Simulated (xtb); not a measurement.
# C2H7NOSi (SMILES C=C[SiH](N)O) at GFN2-xTB

Aim: an optimisation with harmonic vibrations of C2H7NOSi. 

The calculation is run with xtb 6.7.1.

1 further run of the same task is left out (set aside as unsound or not needed).

## 1. Starting point

C2H7NOSi: 12 atoms, total charge 0, spin state singlet. SMILES: `C=C[SiH](N)O`. Geometry: a rough force-field guess. This is one conformer, not always the lowest. The run starts from this shape.

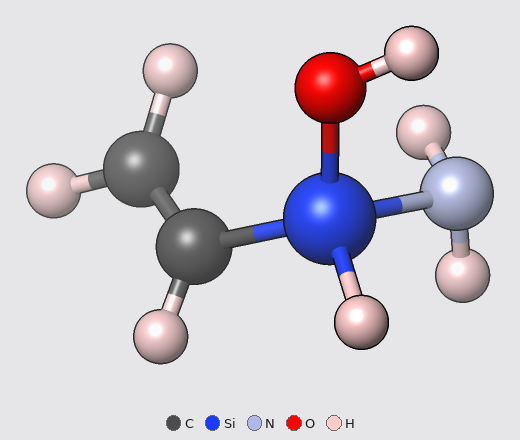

Viewed from a chosen angle; carbon dark grey, silicon blue, nitrogen light blue, oxygen red, hydrogen pink.

## 2. An optimisation with harmonic vibrations at GFN2-xTB

xtb.inp reads:

```
$chrg 0
$spin 0
$end
```

coord reads:

```
$coord
     -3.456120109328      0.852077509594     -0.582035646385  c
     -2.094383463923     -0.573909824049      0.813905041876  c
      1.264415749987     -0.394952760047      1.138559990087  si
      2.788290896885     -1.141772524499     -1.645195564099  n
      2.413747178984      2.466470537862      1.581700766312  o
     -5.582817889982      0.699954556561     -0.663104897131  h
     -2.726685825223      2.487257525232     -1.708879334499  h
     -2.884666929241     -2.031077638748      1.902954207498  h
      2.311701968255     -2.118382985705      3.168125847935  h
      1.796562626682     -0.102234183342     -2.951374261441  h
      2.166004084046     -2.980098098535     -2.008967843090  h
      4.149649597066      2.732732948821      1.018373408561  h
$end
```

Started as:

```
$ xtb coord --ohess --json --input xtb.inp --parallel 1 > coord.out 2> xtb.err
```

What it wrote:

```text
* xtb version 6.7.1
[...]
          :  # basis functions                  33          :
[...]
          :  # electrons                        30          :
[...]
          :  Hamiltonian                  GFN2-xTB          :
[...]
          :  net charge                          0          :
          :  unpaired electrons                  0          :
[...]
   *** convergence criteria satisfied after 12 iterations ***
[...]
   *** GEOMETRY OPTIMIZATION CONVERGED AFTER 39 ITERATIONS ***
[...]
   *** convergence criteria satisfied after 3 iterations ***
[...]
         ::                     SUMMARY                     ::
         :::::::::::::::::::::::::::::::::::::::::::::::::::::
         :: total energy             -16.583522410859 Eh    ::
         :: gradient norm              0.000860187838 Eh/a0 ::
         :: HOMO-LUMO gap              4.283772754120 eV    ::
         ::.................................................::
         :: SCC energy               -16.795835839386 Eh    ::
         :: -> isotropic ES            0.051671428215 Eh    ::
         :: -> anisotropic ES          0.005055825918 Eh    ::
         :: -> anisotropic XC          0.007515924060 Eh    ::
         :: -> dispersion             -0.006809663425 Eh    ::
         :: repulsion energy           0.212313428526 Eh    ::
         :: add. restraining           0.000000000000 Eh    ::
         :: total charge               0.000000000000 e     ::
         :::::::::::::::::::::::::::::::::::::::::::::::::::::
[...]
        15        2.0000           -0.3715758             -10.1111 (HOMO)
        16                         -0.2141500              -5.8273 (LUMO)
[...]
     #   Z          covCN         q      C6AA      α(0)
     1   6 c        2.848    -0.075    29.875     8.958
     2   6 c        2.783    -0.130    31.300     9.164
     3  14 si       3.406     0.531   105.486    20.193
     4   7 n        2.540    -0.424    31.080     8.279
     5   8 o        1.576    -0.478    22.478     6.398
     6   1 h        0.926     0.027     2.636     2.539
     7   1 h        0.926     0.039     2.461     2.453
     8   1 h        0.925     0.012     2.860     2.644
     9   1 h        0.918    -0.092     5.294     3.599
    10   1 h        0.861     0.151     1.392     1.848
    11   1 h        0.861     0.143     1.452     1.887
    12   1 h        0.811     0.297     0.729     1.341
[...]
     #   Z sym  total        # sym  WBO       # sym  WBO       # sym  WBO
 ---------------------------------------------------------------------------
     1   6 c    3.992 --     2 c    2.003     7 h    0.980     6 h    0.975
     2   6 c    3.973 --     1 c    2.003     8 h    0.981     3 si   0.873
     3  14 si   4.045 --     5 o    1.156     4 n    1.092     2 c    0.873
                             9 h    0.869
     4   7 n    3.163 --     3 si   1.092    11 h    0.975    10 h    0.966
     5   8 o    2.165 --     3 si   1.156    12 h    0.895
     6   1 h    0.999 --     1 c    0.975
     7   1 h    0.998 --     1 c    0.980
     8   1 h    1.000 --     2 c    0.981
     9   1 h    0.992 --     3 si   0.869
    10   1 h    0.977 --     4 n    0.966
    11   1 h    0.980 --     4 n    0.975
    12   1 h    0.912 --     5 o    0.895
[...]
molecular dipole:
                 x           y           z       tot (Debye)
 q only:        0.504      -0.189      -0.152
   full:        0.318      -0.250      -0.400       1.446
molecular quadrupole (traceless):
[...]
 projected vibrational frequencies (cm⁻¹)
eigval :       -0.00    -0.00    -0.00     0.00     0.00     0.00
eigval :       49.71   150.11   190.48   219.46   243.33   301.65
eigval :      361.84   496.37   586.32   643.88   691.48   709.06
eigval :      806.17   824.97   880.92   915.44   922.32  1012.27
eigval :     1038.41  1288.02  1415.78  1534.30  1676.22  2229.06
eigval :     3012.68  3061.68  3113.10  3466.57  3513.39  3680.96
 reduced masses (amu)
   1: 14.13   2: 16.38   3: 13.45   4: 13.83   5: 13.59   6: 16.02   7:  8.56   8: 12.61
[...]
         ::                  THERMODYNAMIC                  ::
         :::::::::::::::::::::::::::::::::::::::::::::::::::::
         :: total free energy         -16.525879075938 Eh   ::
         ::.................................................::
         :: total energy              -16.583522410859 Eh   ::
         :: zero point energy           0.088930455678 Eh   ::
         :: G(RRHO) w/o ZPVE           -0.031287120757 Eh   ::
         :: G(RRHO) contrib.            0.057643334921 Eh   ::
         :::::::::::::::::::::::::::::::::::::::::::::::::::::
[...]
          | TOTAL ENERGY              -16.583522410859 Eh   |
          | TOTAL ENTHALPY            -16.485811198254 Eh   |
          | TOTAL FREE ENERGY         -16.525879075938 Eh   |
          | GRADIENT NORM               0.000860213384 Eh/α |
[...]
```

Standard error:

```text
normal termination of xtb
```

It also wrote vibspectrum:

```text
$vibrational spectrum
#  mode     symmetry     wave number   IR intensity    selection rules
#                         cm**(-1)      (km*mol⁻¹)        IR
     1                      -0.00         0.00000          -
     2                      -0.00         0.00000          -
     3                      -0.00         0.00000          -
     4                       0.00         0.00000          -
     5                       0.00         0.00000          -
     6                       0.00         0.00000          -
     7        a             49.71         1.08982         YES
     8        a            150.11         0.58104         YES
     9        a            190.48         6.07798         YES
    10        a            219.46        26.67393         YES
    11        a            243.33        11.48247         YES
    12        a            301.65       125.47865         YES
    13        a            361.84         5.28059         YES
    14        a            496.37        31.66320         YES
    15        a            586.32       204.21721         YES
    16        a            643.88        28.63448         YES
    17        a            691.48       105.45192         YES
    18        a            709.06       186.23639         YES
    19        a            806.17        61.56284         YES
    20        a            824.97       158.38669         YES
    21        a            880.92       227.00575         YES
    22        a            915.44       235.58975         YES
    23        a            922.32        34.26122         YES
    24        a           1012.27        17.23945         YES
    25        a           1038.41        14.90640         YES
    26        a           1288.02         2.88437         YES
    27        a           1415.78         1.53771         YES
    28        a           1534.30        51.15553         YES
    29        a           1676.22        21.31464         YES
    30        a           2229.06       342.14066         YES
    31        a           3012.68        64.42031         YES
    32        a           3061.68        64.89189         YES
    33        a           3113.10        38.36494         YES
    34        a           3466.57         2.94274         YES
    35        a           3513.39         1.66754         YES
    36        a           3680.96        12.15931         YES
$end
```

Wall time 1.1 s (1 thread of Intel Xeon Platinum 8259CL at 2.50GHz (Skylake/Cascade Lake), shared host).

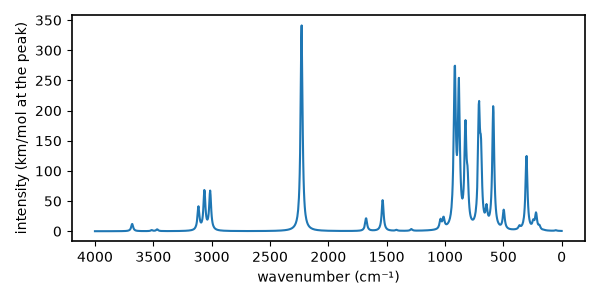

Harmonic infrared spectrum, unscaled, lines broadened by 10 cm⁻¹.

## 3. What came out

Level: GFN2-xTB.

```
                      quantity          value
       total energy at the end   -16.58352 Eh
                 dipole moment         1.45 D
                   HOMO energy      -10.11 eV
                   LUMO energy       -5.83 eV
                 HOMO–LUMO gap        4.28 eV
             dispersion energy  -17.88 kJ/mol
mean polarisability (D4 model)     69.3 bohr³
    lowest harmonic wavenumber        50 cm⁻¹
   highest harmonic wavenumber      3681 cm⁻¹
             zero-point energy   233.5 kJ/mol
```

At the final geometry: Bond lengths: C1–C2 1.323 Å, C2–Si3 1.884 Å, Si3–N4 1.734 Å, Si3–O5 1.628 Å, C1–H6 1.081 Å, C1–H7 1.077 Å, C2–H8 1.085 Å, Si3–H9 1.465 Å, N4–H10 1.009 Å, N4–H11 1.007 Å, O5–H12 0.953 Å. Some angles: C1–C2–Si3 125.3°, C2–Si3–N4 116.3°, C2–Si3–O5 104.6°, N4–Si3–O5 107.8°, C1–C2–H8 118.2°, Si3–C2–H8 116.5°, C2–C1–H6 122.9°, C2–C1–H7 120.9°, C2–Si3–H9 111.8°, N4–Si3–H9 104.3°. All 30 modes are real, so the shape is a minimum at this level. Mulliken charges run from -0.48 on O5 to +0.53 on Si3.
